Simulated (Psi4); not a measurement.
Field calculation of C₂H₅B (charge −1) (part 1 of 2)

The run: field calculation of C₂H₅B, charge −1, multiplicity 2, SMILES [BH2-]C=C. Method and program: SCS(N)-MP2/DZP, UHF, in an applied electric field (Psi4 1.11).

The geometry comes from this level: GFN2-xTB.

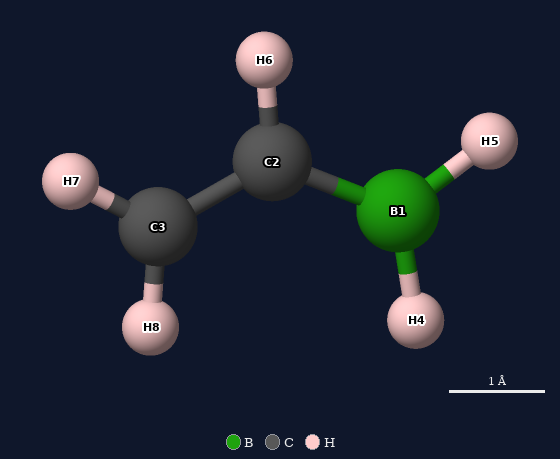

The input geometry (ball-and-stick view, seen at a tilt; atoms are numbered from 1 in the order of the input).

**Key numbers**

```json
{"quantity": "outcome", "value": "converged"}
{"quantity": "total energy", "value": "−103.421059 hartree"}
{"quantity": "SCF energy", "value": "−103.283042 hartree"}
{"quantity": "MP2 energy", "value": "−103.635524 hartree"}
{"quantity": "correlation energy", "value": "−0.138017 hartree"}
{"quantity": "basis functions", "value": "73"}
{"quantity": "⟨S²⟩", "value": "0.864"}
{"quantity": "hardware", "value": "1 thread of Intel Xeon (Sapphire Rapids), 16 GiB of memory available, shared host"}
{"quantity": "wall time", "value": "2.8 s"}
{"quantity": "peak memory", "value": "0.32 GiB"}
```

**Remarks**

The record of the run, not the program, notes: spin contaminated. ⟨S²⟩ is 0.86 against 0.75 for a pure state: the solution is spin-contaminated.

**The input (input.in)**
```
memory 1.6 GB

molecule system {
  -1 2
  B
  C 1 R2
  C 2 R3 1 A3
  H 1 R4 2 A4 3 D4
  H 1 R5 4 A5 2 D5
  H 2 R6 3 A6 1 D6
  H 3 R7 2 A7 6 D7
  H 3 R8 7 A8 2 D8

  R2 = 1.487853
  R3 = 1.391782
  A3 = 128.93945
  R4 = 1.206748
  A4 = 122.98677
  D4 = -0.02007
  R5 = 1.212645
  A5 = 115.9743
  D5 = -179.95352
  R6 = 1.102454
  A6 = 112.72067
  D6 = -179.91908
  R7 = 1.088189
  A7 = 123.14615
  D7 = 0.39232
  R8 = 1.082827
  A8 = 115.35355
  D8 = -179.52995
  symmetry c1
  no_reorient
  no_com
}

set globals {
  basis          DZP
  reference      uhf
  scf_type       df
  freeze_core    true
  perturb_h      true
  perturb_with   dipole
  perturb_dipole [-0.005, 0.0, 0.0]
}

e, wfn = energy('scs(n)-mp2', return_wfn=True)
print_variables()
```

Launch command:
```bash
psi4 -n 1 input.in input.out
```

**The program's output**
```
Psi4 1.11 release

   => Loading Basis Set <=

    Name: DZP
    Role: ORBITAL
    Keyword: BASIS

         ---------------------------------------------------------
                                   SCF
                              UHF Reference
                        1 Threads,   1525 MiB Core
         ---------------------------------------------------------

  ==> Geometry <==

    Molecular point group: c1
    Full point group: C1

    Geometry (in Angstrom), charge = -1, multiplicity = 2:

       Center              X                  Y                   Z               Mass
    ------------   -----------------  -----------------  -----------------  -----------------
         B            0.000186706903     0.376674756520    -1.309108427358    11.009305360000
         C            0.000186706903     0.376674756520     0.178744572642    12.000000000000
         C            0.000186706903    -0.705868023696     1.053477825997    12.000000000000
         H            0.000541273508    -0.635540946758    -1.966116783335     1.007825032230
         H           -0.001061613494     1.415689228813    -1.934372582805     1.007825032230
         H            0.001622898260     1.346995873124     0.702079733072     1.007825032230
         H           -0.004765150709    -0.596034729121     2.136098454948     1.007825032230
         H           -0.002823135518    -1.726191115364     0.690922945478     1.007825032230

  Running in c1 symmetry.

  Rotational constants: A =      1.80714  B =      0.31602  C =      0.26898 [cm^-1]
  Rotational constants: A =  54176.55749  B =   9473.97088  C =   8063.83965 [MHz]
  Nuclear repulsion =   57.312022614646416

  Charge       = -1
  Multiplicity = 2
  Electrons    = 23
  Nalpha       = 12
  Nbeta        = 11

  ==> Algorithm <==

  SCF Algorithm Type is DF.
  DIIS enabled.
  MOM disabled.
  Fractional occupation disabled.
  Guess Type is SAD.
  Energy threshold   = 1.00e-08
  Density threshold  = 1.00e-08
  Integral threshold = 1.00e-12

  ==> Primary Basis <==

  Basis Set: DZP
    Blend: DZP
    Number of shells: 36
    Number of basis functions: 73
    Number of Cartesian functions: 73
    Spherical Harmonics?: false
    Max angular momentum: 2

   => Loading Basis Set <=

    Name: (DZP AUX)
    Role: JKFIT
    Keyword: DF_BASIS_SCF

  ==> Integral Setup <==

  DFHelper Memory: AOs need 0.017 GiB; user supplied 1.118 GiB.
  SCF_SUBTYPE=INCORE selected. In-core MEM_DF algorithm will be used.
  Using in-core AOs.

  ==> MemDFJK: Density-Fitted J/K Matrices <==

    J tasked:                   Yes
    K tasked:                   Yes
    wK tasked:                   No
    Memory [MiB]:              1144
    Algorithm:                 Core
    Schwarz Cutoff:           1E-12
    Mask sparsity (%):       1.3886
    Fitting Condition:        1E-10

   => Auxiliary Basis Set <=

  Basis Set: (DZP AUX)
    Blend: DEF2-UNIVERSAL-JKFIT
    Number of shells: 105
    Number of basis functions: 367
    Number of Cartesian functions: 367
    Spherical Harmonics?: false
    Max angular momentum: 4

  Perturbing V by -0.005000 mu(x).
  Minimum eigenvalue in the overlap matrix is 4.7299648315E-03.
  Reciprocal condition number of the overlap matrix is 6.9444705234E-04.
    Using symmetric orthogonalization.

  ==> Pre-Iterations <==

  SCF Guess: Superposition of Atomic Densities via on-the-fly atomic UHF (no occupation information).

   -------------------------
    Irrep   Nso     Nmo
   -------------------------
     A         73      73
   -------------------------
    Total      73      73
   -------------------------

  ==> Iterations <==

                           Total Energy        Delta E     RMS |[F,P]|

   @DF-UHF iter SAD:  -102.20010560494997   -1.02200e+02   0.00000e+00
   @DF-UHF iter   1:  -103.12515619901372   -9.25051e-01   6.27581e-03 DIIS/ADIIS
   @DF-UHF iter   2:  -103.24583728230070   -1.20681e-01   3.26858e-03 DIIS/ADIIS
   @DF-UHF iter   3:  -103.27832530502273   -3.24880e-02   5.24136e-04 DIIS/ADIIS
   @DF-UHF iter   4:  -103.28076030062418   -2.43500e-03   2.88144e-04 DIIS/ADIIS
   @DF-UHF iter   5:  -103.28172712073473   -9.66820e-04   1.93210e-04 DIIS/ADIIS
   @DF-UHF iter   6:  -103.28279287566390   -1.06575e-03   8.55000e-05 DIIS
   @DF-UHF iter   7:  -103.28302202017811   -2.29145e-04   3.39269e-05 DIIS
   @DF-UHF iter   8:  -103.28303660850797   -1.45883e-05   1.51126e-05 DIIS
   @DF-UHF iter   9:  -103.28304082732873   -4.21882e-06   7.00245e-06 DIIS
   @DF-UHF iter  10:  -103.28304188065050   -1.05332e-06   3.05679e-06 DIIS
   @DF-UHF iter  11:  -103.28304210952558   -2.28875e-07   1.27613e-06 DIIS
   @DF-UHF iter  12:  -103.28304214849186   -3.89663e-08   5.01078e-07 DIIS
   @DF-UHF iter  13:  -103.28304215290336   -4.41150e-09   2.03515e-07 DIIS
   @DF-UHF iter  14:  -103.28304215348572   -5.82361e-10   7.57752e-08 DIIS
   @DF-UHF iter  15:  -103.28304215355152   -6.57963e-11   2.39044e-08 DIIS
   @DF-UHF iter  16:  -103.28304215355595   -4.43379e-12   8.12624e-09 DIIS
  Energy and wave function converged.

  ==> Post-Iterations <==

   @Spin Contamination Metric:   1.142302560E-01
   @S^2 Expected:                7.500000000E-01
   @S^2 Observed:                8.642302560E-01
   @S   Expected:                5.000000000E-01
   @S   Observed:                5.000000000E-01

    Orbital Energies [Eh]
    ---------------------

    Alpha Occupied:

       1A    -11.025208     2A    -10.989986     3A     -7.321825
       4A     -0.804586     5A     -0.594953     6A     -0.449017
       7A     -0.392473     8A     -0.327784     9A     -0.243922
      10A     -0.213570    11A     -0.205800    12A     -0.010626

    Alpha Virtual:

      13A      0.364523    14A      0.374390    15A      0.393959
      16A      0.451343    17A      0.496240    18A      0.521472
      19A      0.574356    20A      0.580345    21A      0.597127
      22A      0.649550    23A      0.684628    24A      0.690513
      25A      0.724406    26A      0.849065    27A      0.861242
      28A      0.922241    29A      1.022119    30A      1.087222
      31A      1.132534    32A      1.252369    33A      1.443816
      34A      1.495354    35A      1.527616    36A      1.559709
      37A      1.670466    38A      1.711923    39A      1.738906
      40A      1.818118    41A      1.873997    42A      2.129056
      43A      2.174238    44A      2.212067    45A      2.281644
      46A      2.290297    47A      2.316784    48A      2.338819
      49A      2.517039    50A      2.545268    51A      2.550713
      52A      2.661284    53A      2.698637    54A      2.759723
      55A      2.811745    56A      2.820923    57A      2.988183
      58A      3.017613    59A      3.031925    60A      3.068904
      61A      3.317373    62A      3.367647    63A      3.520476
      64A      3.628319    65A      3.710887    66A      3.895411
      67A      4.048416    68A      4.520322    69A      4.791161
      70A      5.227791    71A     21.267009    72A     27.894753
      73A     27.959136

    Beta Occupied:

       1A    -11.008698     2A    -10.999380     3A     -7.313830
       4A     -0.786889     5A     -0.570263     6A     -0.431962
       7A     -0.381845     8A     -0.321780     9A     -0.243845
      10A     -0.212096    11A     -0.143267

    Beta Virtual:

      12A      0.314437    13A      0.377426    14A      0.381591
      15A      0.397694    16A      0.459083    17A      0.505096
      18A      0.548280    19A      0.582237    20A      0.608132
      21A      0.657765    22A      0.662402    23A      0.687066
      24A      0.731845    25A      0.761137    26A      0.850805
      27A      0.859014    28A      0.931196    29A      1.033676
      30A      1.095604    31A      1.137144    32A      1.263443
      33A      1.444946    34A      1.503996    35A      1.528837
      36A      1.565440    37A      1.669587    38A      1.735517
      39A      1.759743    40A      1.856413    41A      1.895462
      42A      2.130158    43A      2.181118    44A      2.225927
      45A      2.281839    46A      2.303284    47A      2.317560
      48A      2.352121    49A      2.515925    50A      2.546829
      51A      2.567993    52A      2.662948    53A      2.703694
      54A      2.769511    55A      2.822463    56A      2.823930
      57A      3.001706    58A      3.025561    59A      3.032569
      60A      3.067643    61A      3.318464    62A      3.369428
      63A      3.521258    64A      3.629931    65A      3.712417
      66A      3.897939    67A      4.051359    68A      4.529388
      69A      4.792743    70A      5.237441    71A     21.270592
      72A     27.903254    73A     27.954282

    Final Occupation by Irrep:
              A
    DOCC [    11 ]
    SOCC [     1 ]
    NA   [    12 ]
    NB   [    11 ]

  @DF-UHF Final Energy:  -103.28304215355595

   => Energetics <=

    Nuclear Repulsion Energy =             57.3120226146464162
    One-Electron Energy =                -256.1965256112349039
    Two-Electron Energy =                  95.6014608430325268
    Total Energy =                       -103.2830421535559537

  UHF NO Occupations:
  HONO-2 :   10  A 1.9982567
  HONO-1 :   11  A 1.9465014
  HONO-0 :   12  A 1.0000000
  LUNO+0 :   13  A 0.0534986
  LUNO+1 :   14  A 0.0017433
  LUNO+2 :   15  A 0.0016032
  LUNO+3 :   16  A 0.0005639

Computation Completed

Properties will be evaluated at   0.000000,   0.000000,   0.000000 [a0]

Properties computed using the SCF density matrix

 Multipole Moments:

 ------------------------------------------------------------------------------------
     Multipole            Electronic (a.u.)      Nuclear  (a.u.)        Total (a.u.)
 ------------------------------------------------------------------------------------

 L = 1.  Multiply by 2.5417464519 to convert [e a0] to [Debye]
 Dipole X            :          0.1455665           -0.0062582            0.1393083
 Dipole Y            :          0.2246091           -0.5421010           -0.3174919
 Dipole Z            :          0.5631783            0.9002731            1.4634514
 Magnitude           :                                                    1.5039608
```
